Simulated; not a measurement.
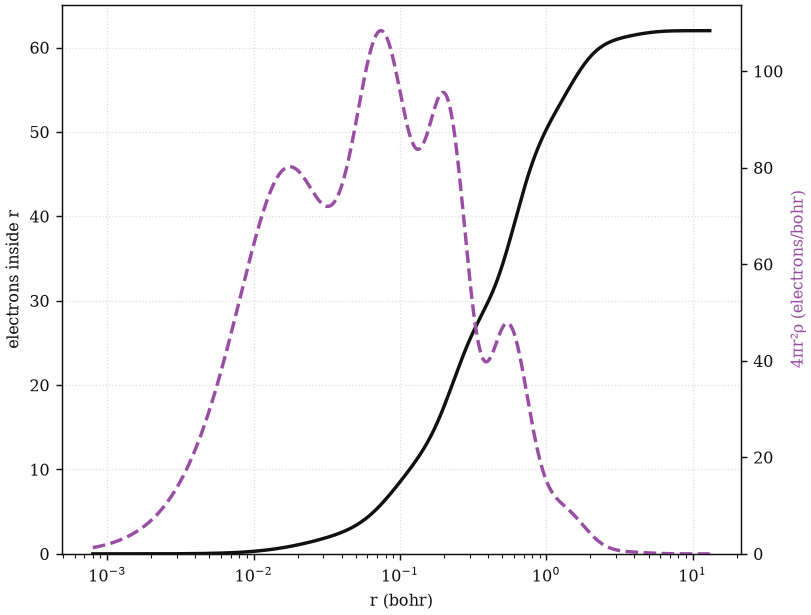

The europium ion Eu⁺ in the configuration [Xe] 4f7 6s1 (high spin). Method: non-relativistic Kohn-Sham, exchange-only PBE, spin-polarised, spherical densities, point nucleus; computed with the in-house radial solver.

The plot shows the number of electrons inside radius r (solid) and the radial density 4πr²ρ (dashed).

> Read the plot.

The count levels off at 62 electrons. Half of them lie within 0.428 bohr, 90 % within 1.50 bohr and 99 % within 3.73 bohr. The radial density has minima at 0.0322, 0.133 and 0.387 bohr, where the count stands at 2.0, 11.4 and 29.3; these part the shells that the density resolves.

Timing: the run behind this took 0.23 s of wall time on one thread (processor not recorded).
